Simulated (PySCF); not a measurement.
## Run report: B2P2H8, core-level calculation

System: B2P2H8, SMILES [BH2-]1[PH2+][BH2-][PH2+]1.
Method: delta-SCF UKS B3LYP, pcX-2 on the ionised atom, pcseg-1 elsewhere, spin-free X2C (PySCF 2.14.0).

Figures and captions count atoms from 1; the log counts them from 0 in places.

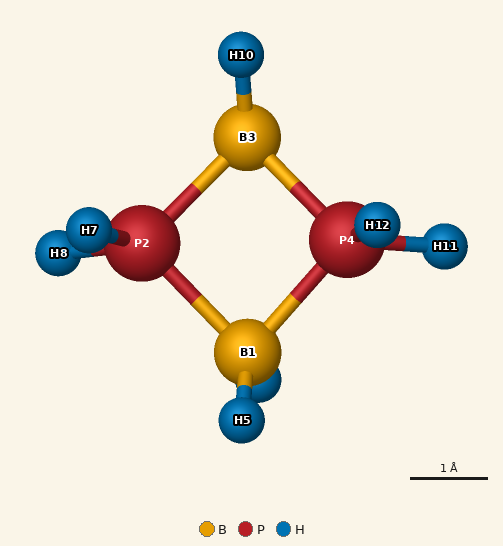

**Figure 1.** The structure as given in the input (ball-and-stick view, seen at a tilt; atoms are numbered from 1 in the order of the input). Bond lengths as drawn: B–H 1.21 to 1.22 Å, B–P 1.97 Å and H–P 1.42 Å.

**Summary**

- outcome: converged
- hardware: 1 CPU thread, shared host
- wall time: 14 s
- peak memory: 0.54 GiB

**Input**
```
{"job": {"kind": "xps", "xc": "B3LYP"}, "charge": 0, "multiplicity": 1}
B      0.186251    -1.435365    -0.085154
P     -1.242918    -0.141312     0.335595
B     -0.108818     1.366140    -0.244202
P      1.404114     0.116719    -0.030115
H      0.380392    -2.367470     0.662051
H      0.050295    -1.707210    -1.264894
H     -1.609567    -0.102324     1.703141
H     -2.510548    -0.307702    -0.274066
H     -0.285384     1.471032    -1.444863
H     -0.120086     2.394260     0.394368
H      2.470362     0.174658    -0.960612
H      2.108586     0.261216     1.190128
```

The first line tells a small driver script what to run in PySCF; the rest is the geometry in Å.

Command:
```bash
OMP_NUM_THREADS=1 python <driver script> task.json out
```

**What the program printed**
```
ground state, core basis on atom 0 (B), 135 functions
  cycle   1  E = -738.67162043  |g| = 3.87e-01
  cycle   2  E = -738.65110749  |g| = 4.56e-01
  cycle   3  E = -738.72736629  |g| = 4.41e-02
  cycle   4  E = -738.72790997  |g| = 1.74e-02
  cycle   5  E = -738.72800806  |g| = 3.43e-03
  cycle   6  E = -738.72801150  |g| = 4.44e-04
  E(ground) = -738.72786672 Eh
hole in B 1s of atom 0
  cycle   1  E = -731.13308731  |g| = 1.18e+00
  cycle   2  E = -730.47760091  |g| = 1.53e+00
  cycle   3  E = -731.54297370  |g| = 2.47e-01
  cycle   4  E = -731.57680731  |g| = 6.39e-02
  cycle   5  E = -731.57923093  |g| = 1.85e-02
  cycle   6  E = -731.57946812  |g| = 3.82e-03
  cycle   7  E = -731.57948151  |g| = 1.09e-03
  cycle   8  E = -731.57948267  |g| = 4.57e-04
  E(ion) = -731.57931590 Eh   <S^2> = 0.7621   hole on atom = 1.000   binding energy = 194.522 eV
ground state, core basis on atom 1 (P), 146 functions
  cycle   1  E = -738.83103048  |g| = 1.92e-01
  cycle   2  E = -738.83110008  |g| = 3.69e-02
  cycle   3  E = -738.83112854  |g| = 2.34e-02
  cycle   4  E = -738.83123104  |g| = 4.43e-03
  cycle   5  E = -738.83123890  |g| = 5.46e-04
  cycle   6  E = -738.83123723  |g| = 7.89e-05
  E(ground) = -738.83113499 Eh
hole in P 1s of atom 1
  cycle   1  E = -658.71605887  |g| = 4.76e+00
  cycle   2  E = -658.82920803  |g| = 2.21e+00
  cycle   3  E = -659.46928620  |g| = 8.25e-01
  cycle   4  E = -659.83112704  |g| = 2.35e-01
  cycle   5  E = -659.86472236  |g| = 3.19e-02
  cycle   6  E = -659.86518812  |g| = 1.63e-02
  cycle   7  E = -659.86536476  |g| = 2.39e-03
  cycle   8  E = -659.86536728  |g| = 6.63e-04
  cycle   9  E = -659.86536859  |g| = 1.79e-04
  E(ion) = -659.86527372 Eh   <S^2> = 0.7518   hole on atom = 1.000   binding energy = 2148.771 eV
hole in P 2p of atom 1
  cycle   1  E = -733.40679520  |g| = 1.38e+00
  cycle   2  E = -733.22244115  |g| = 1.25e+00
  cycle   3  E = -733.75922928  |g| = 2.29e-01
  cycle   4  E = -733.79311876  |g| = 6.49e-02
  cycle   5  E = -733.79578357  |g| = 1.43e-02
  cycle   6  E = -733.79592164  |g| = 1.85e-03
  cycle   7  E = -733.79592378  |g| = 9.02e-04
  cycle   8  E = -733.79592424  |g| = 3.06e-04
  E(ion) = -733.79582299 Eh   <S^2> = 0.7527   hole on atom = 1.002   binding energy = 137.018 eV
  2p3/2 = 136.777 eV   2p1/2 = 137.662 eV
```

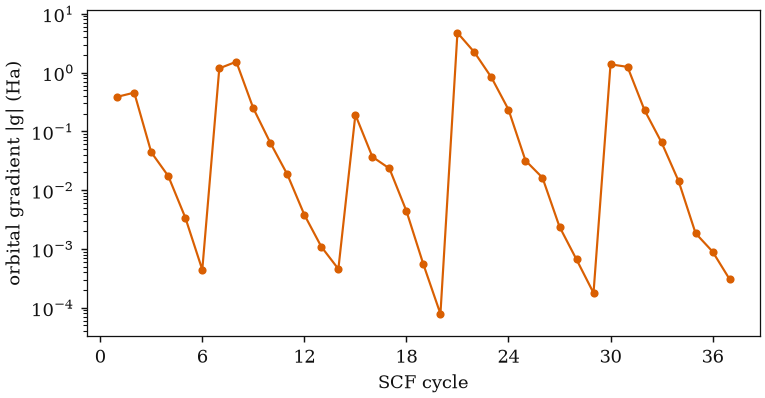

**Figure 2.** Convergence of the self-consistent field: orbital gradient |g| against the SCF cycle. All cycles printed in the log are drawn one after another.

Hardware: one thread of Arm Neoverse V2. The machine was shared with other jobs.
